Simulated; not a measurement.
# Nb(100) with 4 layers of random Nb-W, 2x2: scattering by chemical disorder, part 2 of 2

Aim: the residual resistivity of a random alloy, from Nb(100) with 4 layers of random Nb-W, 2x2 and longer regions.

unnamed code; plane-wave DFT, PBE, PAW files; ballistic transport by layer matching (Landauer), zero bias; PAW set soft_1.

So far. Step 2 (With 4 alloy layers): Over the solved energies the transmission per spin lies between 5.40 and 5.75, out of 11.0 channels of the lead on average (up to 11.7).

### 3. With 8 alloy layers

System of this step: Nb(100) with 8 layers of random Nb-W, 2x2. The cell holds 72 atoms: 48 Nb and 24 W. Its edges and angles: a = 6.613 Å, b = 6.613 Å, c = 29.757 Å, α = 90.0°, β = 90.0°, γ = 90.0°. It derives from Nb. Regions: lead, 40 atoms (40 Nb); scattering region, 32 atoms (8 Nb and 24 W). The structure is stacked along c, and the current runs across the ab planes.

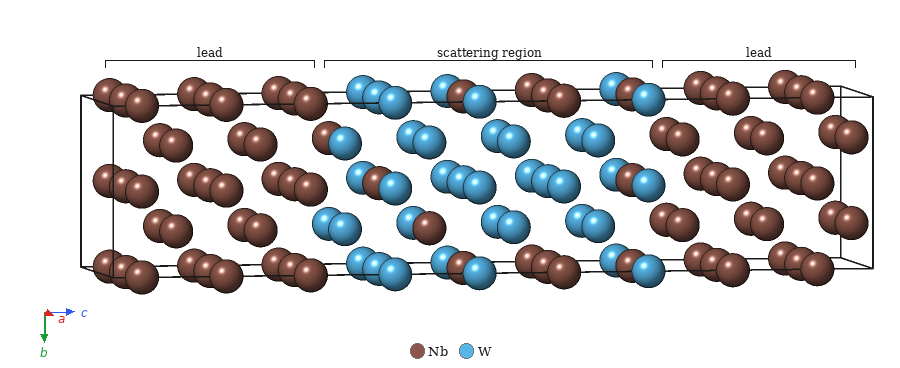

The cell of this step (niobium brown, tungsten blue). Some periodic images of atoms are drawn too.

Contents of input.yaml:

```yaml
crystal:
  lattice:
    - [6.6126, 0.0, 0.0]
    - [0.0, 6.6126, 0.0]
    - [0.0, 0.0, 29.7567]
  atoms:
    - { symbol: Nb, position: [0.0, 0.0, 0.0277777778] }
    - { symbol: Nb, position: [0.0, 0.5, 0.0277777778] }
    - { symbol: Nb, position: [0.5, 0.0, 0.0277777778] }
    - { symbol: Nb, position: [0.5, 0.5, 0.0277777778] }
    - { symbol: Nb, position: [0.25, 0.25, 0.0833333333] }
    - { symbol: Nb, position: [0.25, 0.75, 0.0833333333] }
    - { symbol: Nb, position: [0.75, 0.25, 0.0833333333] }
    - { symbol: Nb, position: [0.75, 0.75, 0.0833333333] }
    - { symbol: Nb, position: [0.0, 0.0, 0.1388888889] }
    - { symbol: Nb, position: [0.0, 0.5, 0.1388888889] }
    - { symbol: Nb, position: [0.5, 0.0, 0.1388888889] }
    - { symbol: Nb, position: [0.5, 0.5, 0.1388888889] }
    - { symbol: Nb, position: [0.25, 0.25, 0.1944444444] }
    - { symbol: Nb, position: [0.25, 0.75, 0.1944444444] }
    - { symbol: Nb, position: [0.75, 0.25, 0.1944444444] }
    - { symbol: Nb, position: [0.75, 0.75, 0.1944444444] }
    - { symbol: Nb, position: [0.0, 0.0, 0.25] }
    - { symbol: Nb, position: [0.0, 0.5, 0.25] }
    - { symbol: Nb, position: [0.5, 0.0, 0.25] }
    - { symbol: Nb, position: [0.5, 0.5, 0.25] }
    - { symbol: Nb, position: [0.25, 0.25, 0.3055555556] }
    - { symbol: W, position: [0.25, 0.75, 0.3055555556] }
    - { symbol: W, position: [0.75, 0.25, 0.3055555556] }
    - { symbol: W, position: [0.75, 0.75, 0.3055555556] }
    - { symbol: W, position: [0.0, 0.0, 0.3611111111] }
    - { symbol: W, position: [0.0, 0.5, 0.3611111111] }
    - { symbol: W, position: [0.5, 0.0, 0.3611111111] }
    - { symbol: Nb, position: [0.5, 0.5, 0.3611111111] }
    - { symbol: W, position: [0.25, 0.25, 0.4166666667] }
    - { symbol: W, position: [0.25, 0.75, 0.4166666667] }
    - { symbol: W, position: [0.75, 0.25, 0.4166666667] }
    - { symbol: Nb, position: [0.75, 0.75, 0.4166666667] }
    - { symbol: W, position: [0.0, 0.0, 0.4722222222] }
    - { symbol: W, position: [0.0, 0.5, 0.4722222222] }
    - { symbol: Nb, position: [0.5, 0.0, 0.4722222222] }
    - { symbol: W, position: [0.5, 0.5, 0.4722222222] }
    - { symbol: W, position: [0.25, 0.25, 0.5277777778] }
    - { symbol: W, position: [0.25, 0.75, 0.5277777778] }
    - { symbol: W, position: [0.75, 0.25, 0.5277777778] }
    - { symbol: W, position: [0.75, 0.75, 0.5277777778] }
    - { symbol: Nb, position: [0.0, 0.0, 0.5833333333] }
    - { symbol: W, position: [0.0, 0.5, 0.5833333333] }
    - { symbol: Nb, position: [0.5, 0.0, 0.5833333333] }
    - { symbol: W, position: [0.5, 0.5, 0.5833333333] }
    - { symbol: W, position: [0.25, 0.25, 0.6388888889] }
    - { symbol: W, position: [0.25, 0.75, 0.6388888889] }
    - { symbol: W, position: [0.75, 0.25, 0.6388888889] }
    - { symbol: W, position: [0.75, 0.75, 0.6388888889] }
    - { symbol: W, position: [0.0, 0.0, 0.6944444444] }
    - { symbol: W, position: [0.0, 0.5, 0.6944444444] }
    - { symbol: Nb, position: [0.5, 0.0, 0.6944444444] }
    - { symbol: Nb, position: [0.5, 0.5, 0.6944444444] }
    - { symbol: Nb, position: [0.25, 0.25, 0.75] }
    - { symbol: Nb, position: [0.25, 0.75, 0.75] }
    - { symbol: Nb, position: [0.75, 0.25, 0.75] }
    - { symbol: Nb, position: [0.75, 0.75, 0.75] }
    - { symbol: Nb, position: [0.0, 0.0, 0.8055555556] }
    - { symbol: Nb, position: [0.0, 0.5, 0.8055555556] }
    - { symbol: Nb, position: [0.5, 0.0, 0.8055555556] }
    - { symbol: Nb, position: [0.5, 0.5, 0.8055555556] }
    - { symbol: Nb, position: [0.25, 0.25, 0.8611111111] }
    - { symbol: Nb, position: [0.25, 0.75, 0.8611111111] }
    - { symbol: Nb, position: [0.75, 0.25, 0.8611111111] }
    - { symbol: Nb, position: [0.75, 0.75, 0.8611111111] }
    - { symbol: Nb, position: [0.0, 0.0, 0.9166666667] }
    - { symbol: Nb, position: [0.0, 0.5, 0.9166666667] }
    - { symbol: Nb, position: [0.5, 0.0, 0.9166666667] }
    - { symbol: Nb, position: [0.5, 0.5, 0.9166666667] }
    - { symbol: Nb, position: [0.25, 0.25, 0.9722222222] }
    - { symbol: Nb, position: [0.25, 0.75, 0.9722222222] }
    - { symbol: Nb, position: [0.75, 0.25, 0.9722222222] }
    - { symbol: Nb, position: [0.75, 0.75, 0.9722222222] }
kpoints:
  mp_grid: { grid: [4, 4, 1] }
hamiltonian:
  xc: pbe
  pseudopotentials: { kind: paw, paw: { folder: soft_1 } }
scf:
  occupations: { method: fermi_dirac, width: 0.1 }
output:
  transmission: { leads: [[0, 4]], kmesh: [8, 8], e_range: [-0.05, 0.05], de: 0.05 }
  write_potential: true
  write_density: true
  volumetric_format: npy
```

Started as:

```
dft run input.yaml --threads 4 --pin off --max-ram 15360MiB --backend cpu --events-out ev --progress --plain --runs-dir out
```

Numbers of over 12 decimals in the logs are rounded to 6 here.

The log of the run:

```text
[...]
Crystal: 72 atoms, lattice volume = 1301.156 Å³
Basis set: ecut = 420 eV, 25467 PW (Γ)
Bands: 576, of which v1, the nominal top of the filled ones, is band 480 counted from 1 (479 counted from 0)
Symmetry: 1 space group operations
[...]
k-points: 10 of 16 (time reversal used)
[...]
SCF iter   1: F=—  HF=-467880.196742 eV  |F-HF|=—  |Δ(HF+E_count)|=         —  Δρ=1.20e-1  dr2=8.34e3  ethr=3.10e-3  ⟨swp⟩=6.8  Hψ=23836  notcnv=0
[...]
SCF iter  10: F=-467773.106882 eV  HF=-467773.106882 eV  |F-HF|=1.23e-8  |Δ(HF+E_count)|=   8.38e-9  Δρ=4.40e-7  dr2=1.39e-8  ethr=1.04e-11  ⟨swp⟩=14.0  Hψ=22397  notcnv=0
SCF 1 converged in 10 iterations: F = -467773.106882 eV  dr2 = 1.39e-8
[...]
transmission: 186 of 1802 steps passed
transmission: 363 of 1802 steps passed
[...]
transmission: 1802 of 1802 steps passed
SCF converged after 10 iterations
Free energy (F): -467773.106882 eV
[...]
Internal energy: -467770.752770 eV  (E = F + TS)
E sigma→0 (E₀):  -467771.929826 eV
Entropy (-TS):   -2.354112 eV (-32.696 meV/atom)
Fermi energy:    18.113212 eV
[...]
--- Band table (eV; the first three rows and the last of 10) ---
  k-point 0: bands = [... 476 lower, 18.5001, 18.5045, 18.5101, 18.5146, 18.5224, 18.5682, 18.5757, 18.5810, ... 92 higher]
  k-point 1: bands = [... 476 lower, 18.2792, 18.2874, 18.3107, 18.3338, 18.3648, 18.3980, 18.4317, 18.4623, ... 92 higher]
  k-point 2: bands = [... 476 lower, 18.0239, 18.0255, 18.0521, 18.0535, 18.0986, 18.1013, 18.1352, 18.1453, ... 92 higher]
  k-point 9: bands = [... 476 lower, 17.4497, 17.4519, 17.4550, 17.4619, 17.6049, 17.6133, 17.6195, 17.6209, ... 92 higher]
--- Transmission ---
  basis      : 385 plane waves across, 53 finite elements along
  points     : 34, standing for a mesh of 8 x 8
[...]
channels       : 1.085938e1 a spin
[...]
junction   : crystal 0 to crystal 0, 0.70 to 28.80 Å
    transmission   : 3.949746e0 a spin
[...]
```

It took 23 min on 4 threads of Arm Neoverse V2, shared host; peak memory 8.5 GiB.

Numbers from this step:

* free energy: -467773.1069 eV
* energy at zero smearing: -467771.9298 eV
* Fermi energy: 18.11 eV
* transmission per spin nearest the Fermi level: 3.950
* step of the lead's potential: 4.4 meV

Per spin. The transmission, zone mean by energy, zero at the Fermi level:

```tsv
energy (eV)	transmission, zone mean
-0.0500	4.08
0.0000	3.95
0.0500	3.83
```

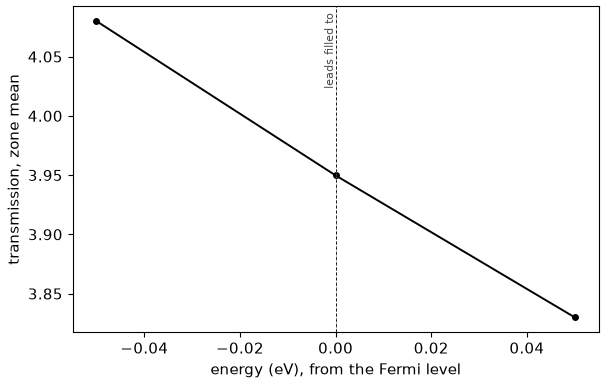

Transmission, zone mean, plotted against energy.

Over the solved energies the transmission per spin lies between 3.83 and 4.08, out of 11.0 channels of the lead on average (up to 11.7).

### 4. With 12 alloy layers

System of this step: Nb(100) with 12 layers of random Nb-W, 2x2. The cell holds 88 atoms: 52 Nb and 36 W. Cell: a = 6.613 Å, b = 6.613 Å, c = 36.369 Å, α = 90.0°, β = 90.0°, γ = 90.0°. It derives from Nb. Regions: lead, 40 atoms (40 Nb); scattering region, 48 atoms (36 W and 12 Nb). The structure is stacked along c, and the current runs across the ab planes.

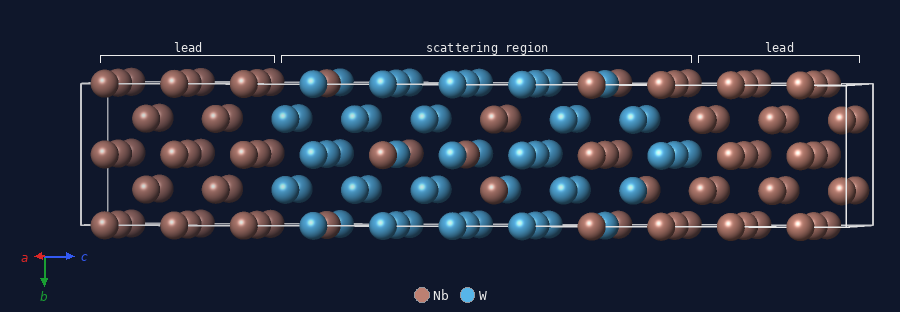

The cell of this step (niobium pink, tungsten blue). Some periodic images of atoms are drawn too.

Contents of input.yaml:

```yaml
crystal:
  lattice:
    - [6.6126, 0.0, 0.0]
    - [0.0, 6.6126, 0.0]
    - [0.0, 0.0, 36.3693]
  atoms:
    - { symbol: Nb, position: [0.0, 0.0, 0.0227272727] }
    - { symbol: Nb, position: [0.0, 0.5, 0.0227272727] }
    - { symbol: Nb, position: [0.5, 0.0, 0.0227272727] }
    - { symbol: Nb, position: [0.5, 0.5, 0.0227272727] }
    - { symbol: Nb, position: [0.25, 0.25, 0.0681818182] }
    - { symbol: Nb, position: [0.25, 0.75, 0.0681818182] }
    - { symbol: Nb, position: [0.75, 0.25, 0.0681818182] }
    - { symbol: Nb, position: [0.75, 0.75, 0.0681818182] }
    - { symbol: Nb, position: [0.0, 0.0, 0.1136363636] }
    - { symbol: Nb, position: [0.0, 0.5, 0.1136363636] }
    - { symbol: Nb, position: [0.5, 0.0, 0.1136363636] }
    - { symbol: Nb, position: [0.5, 0.5, 0.1136363636] }
    - { symbol: Nb, position: [0.25, 0.25, 0.1590909091] }
    - { symbol: Nb, position: [0.25, 0.75, 0.1590909091] }
    - { symbol: Nb, position: [0.75, 0.25, 0.1590909091] }
    - { symbol: Nb, position: [0.75, 0.75, 0.1590909091] }
    - { symbol: Nb, position: [0.0, 0.0, 0.2045454545] }
    - { symbol: Nb, position: [0.0, 0.5, 0.2045454545] }
    - { symbol: Nb, position: [0.5, 0.0, 0.2045454545] }
    - { symbol: Nb, position: [0.5, 0.5, 0.2045454545] }
    - { symbol: W, position: [0.25, 0.25, 0.25] }
    - { symbol: W, position: [0.25, 0.75, 0.25] }
    - { symbol: W, position: [0.75, 0.25, 0.25] }
    - { symbol: W, position: [0.75, 0.75, 0.25] }
    - { symbol: W, position: [0.0, 0.0, 0.2954545455] }
    - { symbol: W, position: [0.0, 0.5, 0.2954545455] }
    - { symbol: Nb, position: [0.5, 0.0, 0.2954545455] }
    - { symbol: W, position: [0.5, 0.5, 0.2954545455] }
    - { symbol: W, position: [0.25, 0.25, 0.3409090909] }
    - { symbol: W, position: [0.25, 0.75, 0.3409090909] }
    - { symbol: W, position: [0.75, 0.25, 0.3409090909] }
    - { symbol: W, position: [0.75, 0.75, 0.3409090909] }
    - { symbol: W, position: [0.0, 0.0, 0.3863636364] }
    - { symbol: Nb, position: [0.0, 0.5, 0.3863636364] }
    - { symbol: W, position: [0.5, 0.0, 0.3863636364] }
    - { symbol: W, position: [0.5, 0.5, 0.3863636364] }
    - { symbol: W, position: [0.25, 0.25, 0.4318181818] }
    - { symbol: W, position: [0.25, 0.75, 0.4318181818] }
    - { symbol: W, position: [0.75, 0.25, 0.4318181818] }
    - { symbol: W, position: [0.75, 0.75, 0.4318181818] }
    - { symbol: W, position: [0.0, 0.0, 0.4772727273] }
    - { symbol: W, position: [0.0, 0.5, 0.4772727273] }
    - { symbol: W, position: [0.5, 0.0, 0.4772727273] }
    - { symbol: Nb, position: [0.5, 0.5, 0.4772727273] }
    - { symbol: Nb, position: [0.25, 0.25, 0.5227272727] }
    - { symbol: W, position: [0.25, 0.75, 0.5227272727] }
    - { symbol: Nb, position: [0.75, 0.25, 0.5227272727] }
    - { symbol: Nb, position: [0.75, 0.75, 0.5227272727] }
    - { symbol: W, position: [0.0, 0.0, 0.5681818182] }
    - { symbol: W, position: [0.0, 0.5, 0.5681818182] }
    - { symbol: W, position: [0.5, 0.0, 0.5681818182] }
    - { symbol: W, position: [0.5, 0.5, 0.5681818182] }
    - { symbol: W, position: [0.25, 0.25, 0.6136363636] }
    - { symbol: W, position: [0.25, 0.75, 0.6136363636] }
    - { symbol: W, position: [0.75, 0.25, 0.6136363636] }
    - { symbol: W, position: [0.75, 0.75, 0.6136363636] }
    - { symbol: Nb, position: [0.0, 0.0, 0.6590909091] }
    - { symbol: Nb, position: [0.0, 0.5, 0.6590909091] }
    - { symbol: W, position: [0.5, 0.0, 0.6590909091] }
    - { symbol: Nb, position: [0.5, 0.5, 0.6590909091] }
    - { symbol: W, position: [0.25, 0.25, 0.7045454545] }
    - { symbol: Nb, position: [0.25, 0.75, 0.7045454545] }
    - { symbol: W, position: [0.75, 0.25, 0.7045454545] }
    - { symbol: W, position: [0.75, 0.75, 0.7045454545] }
    - { symbol: Nb, position: [0.0, 0.0, 0.75] }
    - { symbol: W, position: [0.0, 0.5, 0.75] }
    - { symbol: Nb, position: [0.5, 0.0, 0.75] }
    - { symbol: W, position: [0.5, 0.5, 0.75] }
    - { symbol: Nb, position: [0.25, 0.25, 0.7954545455] }
    - { symbol: Nb, position: [0.25, 0.75, 0.7954545455] }
    - { symbol: Nb, position: [0.75, 0.25, 0.7954545455] }
    - { symbol: Nb, position: [0.75, 0.75, 0.7954545455] }
    - { symbol: Nb, position: [0.0, 0.0, 0.8409090909] }
    - { symbol: Nb, position: [0.0, 0.5, 0.8409090909] }
    - { symbol: Nb, position: [0.5, 0.0, 0.8409090909] }
    - { symbol: Nb, position: [0.5, 0.5, 0.8409090909] }
    - { symbol: Nb, position: [0.25, 0.25, 0.8863636364] }
    - { symbol: Nb, position: [0.25, 0.75, 0.8863636364] }
    - { symbol: Nb, position: [0.75, 0.25, 0.8863636364] }
    - { symbol: Nb, position: [0.75, 0.75, 0.8863636364] }
    - { symbol: Nb, position: [0.0, 0.0, 0.9318181818] }
    - { symbol: Nb, position: [0.0, 0.5, 0.9318181818] }
    - { symbol: Nb, position: [0.5, 0.0, 0.9318181818] }
    - { symbol: Nb, position: [0.5, 0.5, 0.9318181818] }
    - { symbol: Nb, position: [0.25, 0.25, 0.9772727273] }
    - { symbol: Nb, position: [0.25, 0.75, 0.9772727273] }
    - { symbol: Nb, position: [0.75, 0.25, 0.9772727273] }
    - { symbol: Nb, position: [0.75, 0.75, 0.9772727273] }
kpoints:
  mp_grid: { grid: [4, 4, 1] }
hamiltonian:
  xc: pbe
  pseudopotentials: { kind: paw, paw: { folder: soft_1 } }
scf:
  occupations: { method: fermi_dirac, width: 0.1 }
output:
  transmission: { leads: [[0, 4]], kmesh: [8, 8], e_range: [-0.05, 0.05], de: 0.05 }
  write_potential: true
  write_density: true
  volumetric_format: npy
```

The log of the run:

```text
[...]
Crystal: 88 atoms, lattice volume = 1590.301 Å³
Basis set: ecut = 420 eV, 31009 PW (Γ)
Bands: 708, of which v1, the nominal top of the filled ones, is band 590 counted from 1 (589 counted from 0)
Symmetry: 1 space group operations
[...]
k-points: 10 of 16 (time reversal used)
[...]
SCF iter   1: F=—  HF=-610729.988705 eV  |F-HF|=—  |Δ(HF+E_count)|=         —  Δρ=1.15e-1  dr2=8.81e3  ethr=3.10e-3  ⟨swp⟩=6.5  Hψ=28908  notcnv=0
[...]
SCF iter  11: F=-610612.550091 eV  HF=-610612.550091 eV  |F-HF|=2.84e-8  |Δ(HF+E_count)|=   2.50e-8  Δρ=4.59e-7  dr2=3.00e-8  ethr=8.47e-12  ⟨swp⟩=15.5  Hψ=26324  notcnv=0
SCF 1 converged in 11 iterations: F = -610612.550091 eV  dr2 = 3.00e-8
[...]
transmission: 222 of 2210 steps passed
transmission: 444 of 2210 steps passed
[...]
transmission: 2210 of 2210 steps passed
SCF converged after 11 iterations
Free energy (F): -610612.550091 eV
[...]
Internal energy: -610609.887601 eV  (E = F + TS)
E sigma→0 (E₀):  -610611.218846 eV
Entropy (-TS):   -2.662490 eV (-30.256 meV/atom)
Fermi energy:    18.218828 eV
[...]
--- Band table (eV; the first three rows and the last of 10) ---
  k-point 0: bands = [... 586 lower, 18.6336, 18.6407, 18.6426, 18.6554, 18.6580, 18.6660, 18.6892, 18.6965, ... 114 higher]
  k-point 1: bands = [... 586 lower, 18.3715, 18.3846, 18.4161, 18.4419, 18.4583, 18.5007, 18.5527, 18.5584, ... 114 higher]
  k-point 2: bands = [... 586 lower, 18.1544, 18.1587, 18.2052, 18.2105, 18.2144, 18.2184, 18.2409, 18.2518, ... 114 higher]
  k-point 9: bands = [... 586 lower, 17.3981, 17.3992, 17.5708, 17.5723, 17.5879, 17.5911, 17.7085, 17.7118, ... 114 higher]
--- Transmission ---
  basis      : 385 plane waves across, 65 finite elements along
  points     : 34, standing for a mesh of 8 x 8
[...]
channels       : 1.085938e1 a spin
[...]
junction   : crystal 0 to crystal 0, 0.70 to 35.41 Å
    transmission   : 3.373885e0 a spin
[...]
```

Wall time 35 min (4 threads); peak memory 9 GiB.

This step gave:

```
free energy                                   : -610612.5501 eV
energy at zero smearing                       : -610611.2188 eV
Fermi energy                                  : 18.22 eV
transmission per spin nearest the Fermi level : 3.374
step of the lead's potential                  : 5.4 meV
```

Per spin. Transmission, zone mean against energy, zero at the Fermi level:

```tsv
energy (eV)	transmission, zone mean
-0.0500	3.52
0.0000	3.37
0.0500	3.32
```

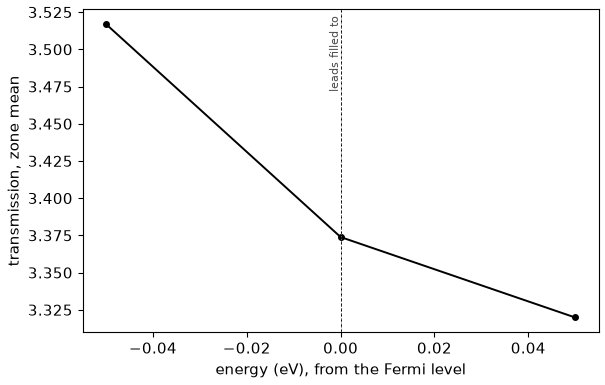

Transmission, zone mean, plotted against energy.

Over the solved energies the transmission per spin lies between 3.32 and 3.52, out of 10.9 channels of the lead on average (up to 11.7).

### 5. Resistance against length

This step: plane-wave DFT, PBE, PAW files; ballistic transport by layer matching (Landauer), zero bias; residual resistivity from the slope of the area resistance, atoms on the host's lattice; PAW set soft_1.

Numbers from this step:

```
resistivity           : 48.56 µΩ cm
intercept             : 0.2087 fΩ m²
scatter about the fit : 0.04453 fΩ m²
```

Resistance, by row:

```tsv
run	length (Å)	T	channels N	RA (fΩ m²)
n4	6.613	5.571	10.96	0.4983
n8	13.23	3.953	10.98	0.9138
n12	19.84	3.404	10.9	1.14
```

The area resistance by length of the alloy:

```tsv
length of the alloy (Å)	area resistance (fΩ m²)
6.61	0.498
13.23	0.914
19.84	1.14
```

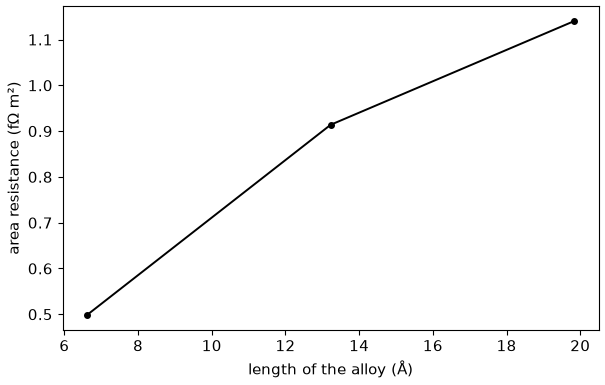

Area resistance, plotted against length of the alloy.

The area resistance goes from 0.50 to 1.1 fΩ m² between 6.6 and 19.8 Å, a slope of 49 µΩ cm.

By hand from the end points: (1.140 − 0.4983) fΩ m² / (19.84 − 6.61) Å = 49 µΩ cm, since 1 fΩ m² per Å is 1000 µΩ cm.

### 6. Outcome

```yaml
resistivity_from_the_slope: 48.6 µΩ cm
area_resistance_over_6p61_a: 0.498 fΩ m²
area_resistance_over_13p2_a: 0.914 fΩ m²
area_resistance_over_19p8_a: 1.14 fΩ m²
```

In words: The slope gives 49 µΩ cm. The points scatter by 0.045 fΩ m² about the line, with one random draw a length in a 2x2 cell, so the slope is a rough value. Read with a model of isotropic scattering on a spherical Fermi surface and the lead's 1.9×10¹⁵ S/m², this slope means a mean free path near 8.0 Å (a rough figure, since the alloy's own channel count differs); over these lengths the model's slope is within 3 % of its bulk resistivity. The atoms sit on the host's lattice, so scattering by size misfit is left out. Spin-orbit coupling is left out, which matters for W.

[Logs are printed without paths, hosts, clocks, repeated set-up lines and the standing remarks that a program may print on its own settings, such as how far it seeks lower states.]

[Hosts, paths, dates, database ids (printed as entryN), source tags and the programs' standing remarks are cut or masked in the printed files.]
